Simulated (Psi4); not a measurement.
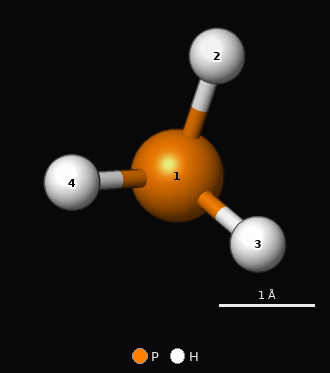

Fig. 1: The input geometry (ball-and-stick view, seen at a tilt; atoms are numbered from 1 in the order of the input).

**PH3: geometry relaxation (part 1 of 4)**

- system: PH3, SMILES P
- method: CAM-B3LYP/def2-SVPD, RKS (Psi4 1.11)

The geometry comes from this level: PBE0-D4/def2-TZVP.

**What the program printed**
```
-----------------------------------------

    			 OPTKING 3.0: for geometry optimizations

    			        with contributions from

    			-----------------------------------------

		 -- Optimization Parameters --
	GEOM_MAXITER                   =              50
	ALG_GEOM_MAXITER               =              50
	PRINT                          =               1
	OPT_TYPE                       =             MIN
	STEP_TYPE                      =             RFO
	PROGRAM                        =            PSI4
	STEEPEST_DESCENT_TYPE          =         OVERLAP
	CONJUGATE_GRADIENT_TYPE        =        FLETCHER
	OPT_COORDINATES                =        INTERNAL
	RFO_FOLLOW_ROOT                =           False
	RFO_ROOT                       =               0
	ACCEPT_SYMMETRY_BREAKING       =           False
	DYNAMIC_LVL                    =               0
	DYNAMIC_LVL_MAX                =               0
	IRC_STEP_SIZE                  =             0.2
	IRC_DIRECTION                  =         FORWARD
	IRC_POINTS                     =              20
	IRC_MODE                       =          NORMAL
	IRC_CONVERGENCE                =            -0.7
	INTRAFRAG_STEP_LIMIT           =             0.5
	INTRAFRAG_STEP_LIMIT_MIN       =           0.001
	INTRAFRAG_STEP_LIMIT_MAX       =             1.0
	INTERFRAG_STEP_LIMIT           =             0.5
	INTERFRAG_STEP_LIMIT_MIN       =           0.001
	INTERFRAG_STEP_LIMIT_MAX       =             1.0
	ENSURE_BT_CONVERGENCE          =           False
	SIMPLE_STEP_SCALING            =           False
	CONSECUTIVE_BACKSTEPS          =               0
	RFO_NORMALIZATION_MAX          =             100
	RSRFO_ALPHA_MAX                =     100000000.0
	PRINT_TRAJECTORY_XYZ_FILE      =           False
	WRITE_TRAJECTORY               =           False
	FROZEN_DISTANCE                =
	FROZEN_BEND                    =
gradient() will perform analytic gradient computation.

   => Loading Basis Set <=

    Name: DEF2-SVPD
    Role: ORBITAL
    Keyword: BASIS

         ---------------------------------------------------------
                                   SCF
                              RKS Reference
                        1 Threads,   1525 MiB Core
         ---------------------------------------------------------

  ==> Geometry <==

    Molecular point group: c1
    Full point group: C1

    Geometry (in Angstrom), charge = 0, multiplicity = 1:

       Center              X                  Y                   Z               Mass
    ------------   -----------------  -----------------  -----------------  -----------------
         P            0.041024776755    -0.038715484097    -0.039465485435    30.973761998420
         H            0.325924776755     0.253784515903     1.320334514565     1.007825032230
         H           -1.310475223245    -0.375215484097     0.236134514565     1.007825032230
         H           -0.276275223245     1.311284515903    -0.343565485435     1.007825032230

  Running in c1 symmetry.

  Rotational constants: A =      4.44589  B =      4.44523  C =      3.93621 [cm^-1]
  Rotational constants: A = 133284.46638  B = 133264.53538  C = 118004.66813 [MHz]
  Nuclear repulsion =   17.542621841641523

  Charge       = 0
  Multiplicity = 1
  Electrons    = 18
  Nalpha       = 9
  Nbeta        = 9

  ==> Algorithm <==

  SCF Algorithm Type is DF.
  DIIS enabled.
  MOM disabled.
  Fractional occupation disabled.
  Guess Type is SAD.
  Energy threshold   = 1.00e-08
  Density threshold  = 1.00e-08
  Integral threshold = 1.00e-12

  ==> Primary Basis <==

  Basis Set: DEF2-SVPD
    Blend: DEF2-SVPD
    Number of shells: 22
    Number of basis functions: 48
    Number of Cartesian functions: 50
    Spherical Harmonics?: true
    Max angular momentum: 2

  ==> DFT Potential <==

   => LibXC <=

    Version 7.1.2

   => Composite Functional: CAM-B3LYP <=

    CAM-B3LYP Hyb-GGA Exchange-Correlation Functional

    Deriv               =              1
    GGA                 =           TRUE
    Meta                =          FALSE

    Exchange Hybrid     =           TRUE
    MP2 Hybrid          =          FALSE

   => Exchange Functionals <=

    0.3500         Becke 88 [omega = 0.3300]
    0.4600   Short-range recipe for B88 functional - erf [omega = 0.3300]

   => Exact (HF) Exchange <=

    0.4600            HF,LR [omega = 0.3300]
    0.1900               HF

   => Correlation Functionals <=

    0.1900   Vosko, Wilk & Nusair (VWN5)
    0.8100   Lee, Yang & Parr

   => LibXC Density Thresholds  <==

    XC_HYB_GGA_XC_CAM_B3LYP:  1.00E-14

   => Molecular Quadrature <=

    Radial Scheme          =       TREUTLER
    Pruning Scheme         =           NONE
    Nuclear Scheme         =       TREUTLER

    Blocking Scheme        =         OCTREE
    BS radius alpha        =              1
    Pruning alpha          =              1
    Radial Points          =             75
    Spherical Points       =            302
    Total Points           =          87839
    Total Blocks           =            698
    Max Points             =            256
    Max Functions          =             48
    Weights Tolerance      =       1.00E-15

   => Loading Basis Set <=

    Name: (DEF2-SVPD AUX)
    Role: JKFIT
    Keyword: DF_BASIS_SCF
 [-0.00098688  0.00000615 -0.00172459]
 [ 0.00170115  0.00102916  0.00005599]
 [ 0.00001380 -0.00173342  0.00098747]]
	   0.209441   0.000000   0.000000   0.000000   0.000000   0.000000   0.000000
	   0.000000   0.000000
	   0.000000   0.209450   0.000000   0.000000   0.000000   0.000000   0.000000
	   0.000000   0.000000
	   0.000000   0.000000   0.209467   0.000000   0.000000   0.000000   0.000000
	   0.000000   0.000000
	   0.000000   0.000000   0.000000   0.160000   0.000000   0.000000   0.000000
	   0.000000   0.000000
	   0.000000   0.000000   0.000000   0.000000   0.160000   0.000000   0.000000
	   0.000000   0.000000
	   0.000000   0.000000   0.000000   0.000000   0.000000   0.160000   0.000000
	   0.000000   0.000000
	   0.000000   0.000000   0.000000   0.000000   0.000000   0.000000   0.223095
	   0.000000   0.000000
	   0.000000   0.000000   0.000000   0.000000   0.000000   0.000000   0.000000
	   0.223051   0.000000
	   0.000000   0.000000   0.000000   0.000000   0.000000   0.000000   0.000000
	   0.000000   0.222983

	         Geometry (au)                                       Gradient (au)
   0.0775255924  -0.0731616618  -0.0745789589		  -0.0007301574   0.0007004991   0.0006780620
   0.6159085656   0.4795832299   2.4950706265		  -0.0009868825   0.0000061532  -0.0017245879
  -2.4764392661  -0.7090545030   0.4462295613		   0.0017011462   0.0010291557   0.0000559929
  -0.5220845072   2.4779686076  -0.6492446736		   0.0000137986  -0.0017334180   0.0009874710

	        --- Internal Coordinate Step in ANG or DEG, aJ/ANG or AJ/DEG ---
	-------------------------------------------------------------------------------
	           Coordinate      Previous         Force          Change          New
	           ----------      --------        ------          ------        ------
	               R(1,2)       1.41978        0.01522        0.00467       1.42445
	               R(1,3)       1.41977        0.01527        0.00468       1.42445
	               R(1,4)       1.41974        0.01535        0.00471       1.42444
	             B(2,1,3)      93.09140        0.00003        0.12839      93.21979
	             B(2,1,4)      93.10089        0.00003        0.12118      93.22207
	             B(3,1,4)      93.10704        0.00003        0.11719      93.22424
	           O(2,1,3,4)     -85.49522        0.00005        0.18684     -85.30838
	           O(3,1,2,4)      85.49099       -0.00005       -0.18409      85.30689
	           O(4,1,2,3)     -85.48448        0.00005        0.17915     -85.30533
	-------------------------------------------------------------------------------

	                            ===> Fragment 1 <==

	 Z (Atomic Numbers)          Masses                          Geom
	      15.000000            30.973762          0.07812936 -0.07377588 -0.07507112
	       1.000000             1.007825          0.62189213  0.47865016  2.50272629
	       1.000000             1.007825         -2.48393431 -0.71510215  0.44493320
	       1.000000             1.007825         -0.52117679  2.48556355 -0.65511182

	 - Coordinate -           - BOHR/RAD -       - ANG/DEG -
	 R(1,2)           =         2.691819           1.424450
	 R(1,3)           =         2.691816           1.424448
	 R(1,4)           =         2.691809           1.424444
	 B(2,1,3)         =         1.626992          93.219786
	 B(2,1,4)         =         1.627032          93.222073
	 B(3,1,4)         =         1.627070          93.224237
	 O(2,1,3,4)       =        -1.488912         -85.308378
	 O(3,1,2,4)       =         1.488886          85.306894
	 O(4,1,2,3)       =        -1.488859         -85.305326

	                                 ==> Convergence Check <==

	Measures of convergence in internal coordinates in au.

	Criteria marked as inactive (o), active & met (*), and active & unmet ( ).

	----------------------------------------------------------------------------------------------~
	   Step    Total Energy     Delta E     Max Force     RMS Force      Max Disp      RMS Disp   ~
	----------------------------------------------------------------------------------------------~
	  Convergence Criteria     1.00e-06 *    3.00e-04 *             o    1.20e-03 *             o~
	----------------------------------------------------------------------------------------------~
	     1    -343.03707742   -3.43e+02      1.86e-03      1.16e-03 o    8.89e-03      5.57e-03 o  ~
	----------------------------------------------------------------------------------------------

 [-0.00038244  0.00028505  0.00015819]
 [-0.00017003  0.00036631  0.00029893]
 [-0.00030124  0.00015046  0.00036778]]

 	   0.221293   0.011816   0.011843  -0.008811  -0.008626  -0.008608  -0.013094
	   0.013082  -0.012955
	   0.011816   0.221229   0.011806  -0.008840  -0.008654  -0.008636  -0.013137
	   0.013124  -0.012997
	   0.011843   0.011806   0.221300  -0.008892  -0.008705  -0.008686  -0.013214
	   0.013201  -0.013073
	  -0.008811  -0.008840  -0.008892   0.099637  -0.022888  -0.022799   0.054821
	  -0.054799  -0.029118
	  -0.008626  -0.008654  -0.008705  -0.022888   0.099710  -0.022639   0.055126
	   0.029006   0.055085
	  -0.008608  -0.008636  -0.008686  -0.022799  -0.022639   0.099717  -0.028947
	  -0.055271   0.055252
	  -0.013094  -0.013137  -0.013214   0.054821   0.055126  -0.028947   0.078864
	  -0.020996   0.021289
	   0.013082   0.013124   0.013201  -0.054799   0.029006  -0.055271  -0.020996
	   0.078946  -0.021459
	  -0.012955  -0.012997  -0.013073  -0.029118   0.055085   0.055252   0.021289
	  -0.021459   0.079127

	   0.221293   0.011816   0.011843  -0.008811  -0.008626  -0.008608  -0.013094
	   0.013082  -0.012955
	   0.011816   0.221229   0.011806  -0.008840  -0.008654  -0.008636  -0.013137
	   0.013124  -0.012997
	   0.011843   0.011806   0.221300  -0.008892  -0.008705  -0.008686  -0.013214
	   0.013201  -0.013073
	  -0.008811  -0.008840  -0.008892   0.099637  -0.022888  -0.022799   0.054821
	  -0.054799  -0.029118
	  -0.008626  -0.008654  -0.008705  -0.022888   0.099710  -0.022639   0.055126
	   0.029006   0.055085
	  -0.008608  -0.008636  -0.008686  -0.022799  -0.022639   0.099717  -0.028947
	  -0.055271   0.055252
	  -0.013094  -0.013137  -0.013214   0.054821   0.055126  -0.028947   0.078864
	  -0.020996   0.021289
	   0.013082   0.013124   0.013201  -0.054799   0.029006  -0.055271  -0.020996
	   0.078946  -0.021459
	  -0.012955  -0.012997  -0.013073  -0.029118   0.055085   0.055252   0.021289
	  -0.021459   0.079127

	         Geometry (au)                                       Gradient (au)
   0.0775971856  -0.0732344946  -0.0746373181		   0.0008516795  -0.0008025399  -0.0008248612
   0.6213599520   0.4791915515   2.5031600965		  -0.0003824434   0.0002850479   0.0001581904
  -2.4844664842  -0.7145607592   0.4453670034		  -0.0001700259   0.0003663117   0.0002989319
  -0.5217089668   2.4861049353  -0.6546780164		  -0.0003012367   0.0001504561   0.0003677800

	Current energy:      -343.0371073140
	Energy change for the previous step:
		Actual       :        -0.0000298935
		Projected    :        -0.0000291509

	        --- Internal Coordinate Step in ANG or DEG, aJ/ANG or AJ/DEG ---
	-------------------------------------------------------------------------------
	           Coordinate      Previous         Force          Change          New
	           ----------      --------        ------          ------        ------
	               R(1,2)       1.42445       -0.00110        0.00002       1.42447
	               R(1,3)       1.42445       -0.00108        0.00002       1.42447
	               R(1,4)       1.42444       -0.00108        0.00003       1.42447
	             B(2,1,3)      93.21979        0.00002        0.09776      93.31755
	             B(2,1,4)      93.22207        0.00002        0.09464      93.31672
	             B(3,1,4)      93.22424        0.00002        0.09371      93.31794
	           O(2,1,3,4)     -85.30838        0.00003        0.14450     -85.16388
	           O(3,1,2,4)      85.30689       -0.00003       -0.14386      85.16304
	           O(4,1,2,3)     -85.30533        0.00003        0.14172     -85.16361
	-------------------------------------------------------------------------------

	                            ===> Fragment 1 <==

	 Z (Atomic Numbers)          Masses                          Geom
	      15.000000            30.973762          0.07638402 -0.07210746 -0.07344314
	       1.000000             1.007825          0.62293903  0.47861605  2.50416201
	       1.000000             1.007825         -2.48543664 -0.71610112  0.44467683
	       1.000000             1.007825         -0.52110473  2.48709376 -0.65618394

	 - Coordinate -           - BOHR/RAD -       - ANG/DEG -
	 R(1,2)           =         2.691852           1.424467
	 R(1,3)           =         2.691858           1.424470
	 R(1,4)           =         2.691856           1.424469
	 B(2,1,3)         =         1.628699          93.317551
	 B(2,1,4)         =         1.628684          93.316715
	 B(3,1,4)         =         1.628705          93.317944
	 O(2,1,3,4)       =        -1.486390         -85.163879
	 O(3,1,2,4)       =         1.486375          85.163037
	 O(4,1,2,3)       =        -1.486385         -85.163610

	                                 ==> Convergence Check <==

	Measures of convergence in internal coordinates in au.

	Criteria marked as inactive (o), active & met (*), and active & unmet ( ).

	----------------------------------------------------------------------------------------------
	   Step    Total Energy     Delta E     Max Force     RMS Force      Max Disp      RMS Disp
	----------------------------------------------------------------------------------------------
	  Convergence Criteria     1.00e-06 *    3.00e-04 *             o    1.20e-03 *             o
	----------------------------------------------------------------------------------------------
	     2    -343.03710731   -2.99e-05      4.40e-04      3.13e-04 o    2.52e-03      1.74e-03 o  ~
	----------------------------------------------------------------------------------------------

 [-0.00027044  0.00022620  0.00018506]
 [-0.00019887  0.00025368  0.00023010]
 [-0.00023972  0.00018353  0.00026021]]

 	   0.213331   0.003729   0.003807   0.001550   0.001784   0.001647   0.002476
	  -0.002381   0.002541
	   0.003729   0.213032   0.003656   0.001711   0.001917   0.001789   0.002695
	  -0.002605   0.002747
	   0.003807   0.003656   0.213198   0.001585   0.001801   0.001671   0.002513
	  -0.002422   0.002570
	   0.001550   0.001711   0.001585   0.086192  -0.036364  -0.036086   0.034697
	  -0.034859  -0.049124
	   0.001784   0.001917   0.001801  -0.036364   0.086260  -0.036056   0.034809
	   0.049096   0.034962
	   0.001647   0.001789   0.001671  -0.036086  -0.036056   0.086767  -0.048874
	  -0.035405   0.035396
	   0.002476   0.002695   0.002513   0.034697   0.034809  -0.048874   0.048500
	   0.008923  -0.008827
	  -0.002381  -0.002605  -0.002422  -0.034859   0.049096  -0.035405   0.008923
	   0.049041   0.008511
	   0.002541   0.002747   0.002570  -0.049124   0.034962   0.035396  -0.008827
	   0.008511   0.049110

	   0.213331   0.003729   0.003807   0.001550   0.001784   0.001647   0.002476
	  -0.002381   0.002541
	   0.003729   0.213032   0.003656   0.001711   0.001917   0.001789   0.002695
	  -0.002605   0.002747
	   0.003807   0.003656   0.213198   0.001585   0.001801   0.001671   0.002513
	  -0.002422   0.002570
	   0.001550   0.001711   0.001585   0.086192  -0.036364  -0.036086   0.034697
	  -0.034859  -0.049124
	   0.001784   0.001917   0.001801  -0.036364   0.086260  -0.036056   0.034809
	   0.049096   0.034962
	   0.001647   0.001789   0.001671  -0.036086  -0.036056   0.086767  -0.048874
	  -0.035405   0.035396
	   0.002476   0.002695   0.002513   0.034697   0.034809  -0.048874   0.048500
	   0.008923  -0.008827
	  -0.002381  -0.002605  -0.002422  -0.034859   0.049096  -0.035405   0.008923
	   0.049041   0.008511
	   0.002541   0.002747   0.002570  -0.049124   0.034962   0.035396  -0.008827
	   0.008511   0.049110

	         Geometry (au)                                       Gradient (au)
   0.0774533315  -0.0731008540  -0.0744957152		   0.0007042655  -0.0006647029  -0.0006768808
   0.6240083443   0.4776226614   2.5031094329		  -0.0002704440   0.0002262010   0.0001850620
  -2.4843673225  -0.7170945143   0.4436242523		  -0.0001988720   0.0002536762   0.0002301013
  -0.5200354139   2.4861003659  -0.6572365220		  -0.0002397238   0.0001835289   0.0002602086

	Current energy:      -343.0371121016
	Energy change for the previous step:
		Actual       :        -0.0000047876
		Projected    :        -0.0000023624
```

Time and hardware: the Psi4 run behind this (4 atoms in its input) took 14 s of wall time on one thread of Intel Xeon Platinum 8259CL (Skylake/Cascade Lake). The host was shared with other jobs, which can slow a run.
